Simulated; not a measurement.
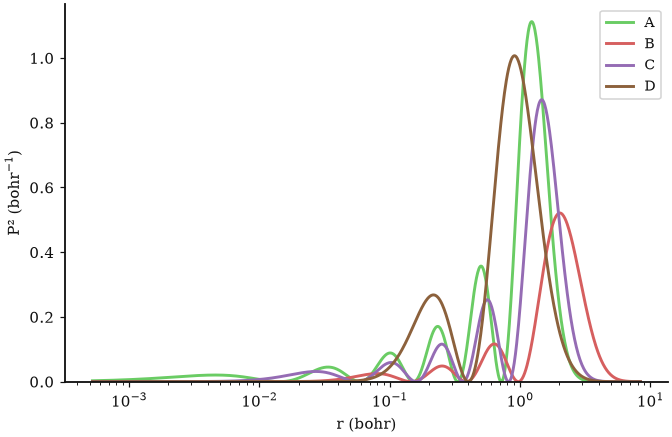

System: Cm²⁺ (Z = 96, 94 electrons), configuration [Rn] 5f6 6d2 (high spin). The calculation used the in-house radial solver at this level: scalar-relativistic Kohn-Sham, r2SCAN, spin-polarised, spherical densities, finite nucleus.

```
Z 96
configuration [Rn] 5f6 6d2
relativity scalar-relativistic
functional r2scan,r2scan
spin polarised
nucleus finite rms 5.8153 fm
c 137.035999084
```

Launched within a batch that task.json describes:
```bash
python run_ks.py task.json out
```

The plot shows the radial probability densities P² of 5f up, 6d up, 6p up and 6s up.

**Which curve belongs to which orbital?**

A is 6s up; B is 6d up; C is 6p up; D is 5f up. 5f up: outer maximum at 0.907 bohr, ⟨r⟩ = 1.16 bohr, 1 node, eigenvalue −26.4 eV; 6s up: outer maximum at 1.23 bohr, ⟨r⟩ = 1.33 bohr, 5 nodes, eigenvalue −76.0 eV; 6p up: outer maximum at 1.46 bohr, ⟨r⟩ = 1.64 bohr, 4 nodes, eigenvalue −44.5 eV; 6d up: outer maximum at 2.02 bohr, ⟨r⟩ = 2.43 bohr, 3 nodes, eigenvalue −16.6 eV.

The run behind this took 0.38 s (wall time) on one thread (processor not recorded).
